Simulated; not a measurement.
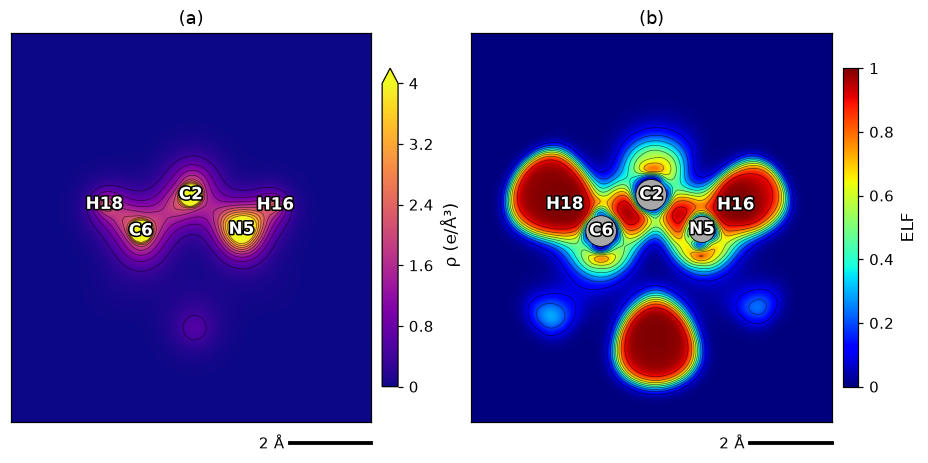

The picture shows: C5H12N (C6H12 ring rod) (charge +1). (a) total electron density; (b) ELF on the plane of atoms C2, C6 and H18. Grey discs cover the atomic cores in the ELF map.

Geometry: r2SCAN-D4/def2-SVP.

Computed with an electronic-structure code, RKS PBE0-D4/def2-TZVP.

```xyz
18

C    -0.4746   -0.4715    1.3201
C     1.3322   -0.4472   -0.4379
C    -0.4704    1.3178   -0.4552
C    -1.3297    0.4472    0.4451
N     0.4512    0.4479   -1.2828
C     0.4705   -1.3153    0.4626
H    -1.1210   -1.1252    1.9242
H     0.1115    0.1347    2.0340
H     1.9586   -1.0311   -1.1282
H     1.9814    0.2291    0.1403
H    -1.0599    1.9261   -1.1568
H     0.1866    1.9861    0.1234
H    -2.0272   -0.1476   -0.1736
H    -1.9587    1.1123    1.0570
H    -0.1198   -0.1413   -1.9067
H     1.0305    1.0334   -1.8989
H    -0.1037   -2.0316   -0.1541
H     1.1425   -1.9238    1.0876
```

> Describe what can be read from this map.

Atoms in the plane: C, N and H. C–N (1.51 Å): ρ at the midpoint is about 1.7 e/Å³; the ELF peaks at about 0.95 between the atoms; a shared electron pair. C–C (1.52 Å): ρ at the midpoint is about 1.7 e/Å³; the ELF peaks at about 0.95 between the atoms; localised, covalent bonding. N–H (1.03 Å): ρ is about 3 e/Å³ halfway; the ELF climbs to about 1 towards the hydrogen, as it does in any bond to H; a covalent bond by its length. C–H (1.10 Å): ρ is about 2 e/Å³ halfway; the ELF climbs to about 1 towards the hydrogen: an ordinary covalent bond to hydrogen.

Time and hardware: the PBE0-D4/def2-TZVP single point behind this (18 atoms in its input) took 2.2 s on 4 threads of Intel Xeon 6975P-C. The command was `dft run in.yaml --threads 4 --pin off --events-out ev --progress --plain --max-ram 8704MiB`. The host was shared, so the time is rough. The program was a development build.
